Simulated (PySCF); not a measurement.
# C₅H₅BF₂Si: what the fields show

Input

```
{"job": {"kind": "uv", "xc": "CAM-B3LYP", "basis": "def2-SVPD", "nstates": 8, "ntriplets": 3}, "charge": 0, "multiplicity": 1}
F      4.530510     0.023249    -1.061278
B      3.786964    -0.488382    -0.092784
F      4.470275    -1.185661     0.800588
C      2.301510    -0.291705    -0.016388
C      1.101035    -0.119469     0.073217
C     -0.274335     0.052132     0.092631
C     -1.098881     0.394880     1.101023
C     -2.477212     0.416802     0.506632
Si    -1.688528    -0.070763    -1.186906
H     -0.848530     0.626921     2.125069
H     -3.151050    -0.300283     0.975464
H     -2.954308     1.394307     0.576978
H     -1.990967    -1.407148    -1.690771
H     -1.707161     0.954647    -2.225642
```

Launched as:

```sh
OMP_NUM_THREADS=1 python probes_run.py task.json out
```

Geometry: GFN2-xTB.

Level of theory: CAM-B3LYP/def2-SVPD, SCF density, gas phase in PySCF.

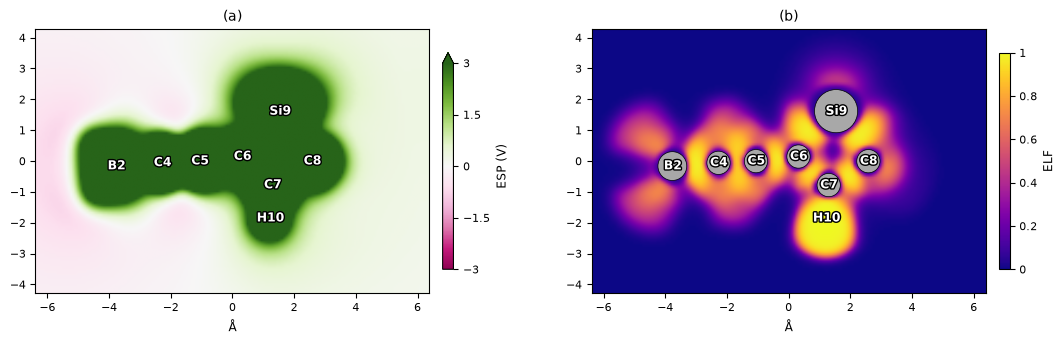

Figure 1. (a) electrostatic potential; (b) ELF on the plane of atoms C5, C6 and C7. Grey discs cover the atomic cores in the ELF map.

Question: What does the map show?

Answer: Atoms in the plane: B, C, Si and H.
C–C (1.22 Å): the ELF peaks at about 0.90 between the atoms: a multiple bond.
C–B (1.50 Å): the ELF peaks at about 1 between the atoms: a covalent bond.
C–Si (1.91 Å): the ELF peaks at about 0.95 between the atoms; a shared electron pair.
C–H (1.08 Å): the ELF climbs to about 1 towards the hydrogen, as it does in any bond to H (an ordinary covalent bond to hydrogen).
C–C (1.35 Å): the ELF peaks at about 0.90 between the atoms (a covalent bond).
In this plane, outside the dense part of the molecule, the potential is most negative (−0.7 V) near F3, which lies off the plane.

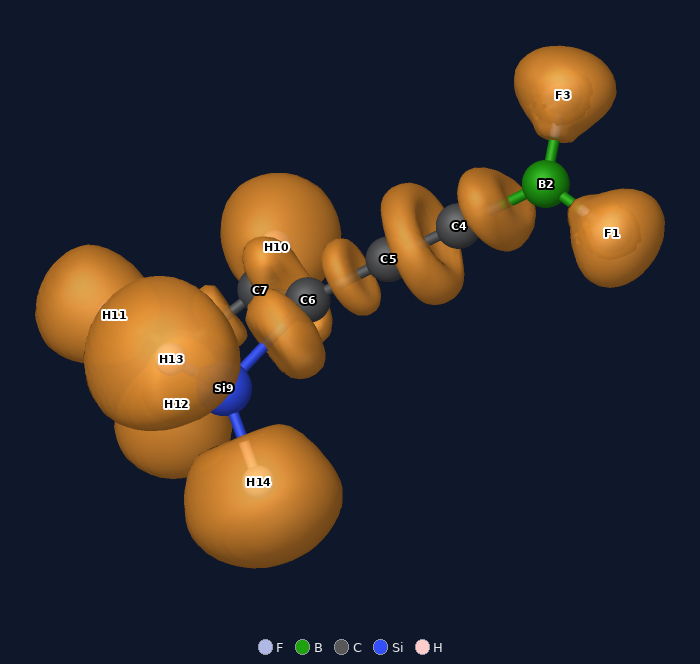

Figure 2. Isosurface of the electron localisation function at 0.8 (orange), seen at an oblique angle. Only the valence region is drawn (cores and ρ < 0.01 e/Å³ removed).

Question: Describe the localisation domains.

Answer: The ELF exceeds this value in one region between bonded B–C atoms (shared pairs), four regions between bonded C–C atoms (shared pairs), two regions between bonded C–Si atoms (shared pairs), five regions around hydrogen nuclei and two regions on F in which the atom's valence shell and bonds are merged.


 B–F (1.32 Å): the ELF peaks at about 0.85 between the atoms (a polar covalent bond).

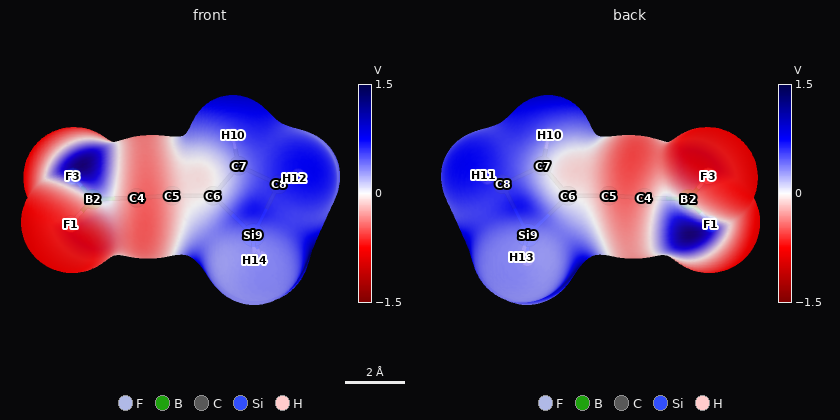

Figure 3. The molecular electrostatic potential painted on the density surface at 0.001 e/bohr³, seen from the front and from behind; the colour scale runs from red (negative) to blue (positive).

Question: Describe the electrostatic potential map.

Answer: The most negative region (about −0.9 V) lies over F1 and F3, the most positive (about +1.3 V) over B2 and Si9.

Question: How polar is the molecule by this calculation?

Answer: Its dipole moment is 4.32 D.

The TDDFT CAM-B3LYP/def2-SVPD run behind this (14 atoms in its input) took 1.9 min (wall time) on one thread of Arm Neoverse N1, with a peak memory of 1 GiB. The host was shared, so the time is rough.
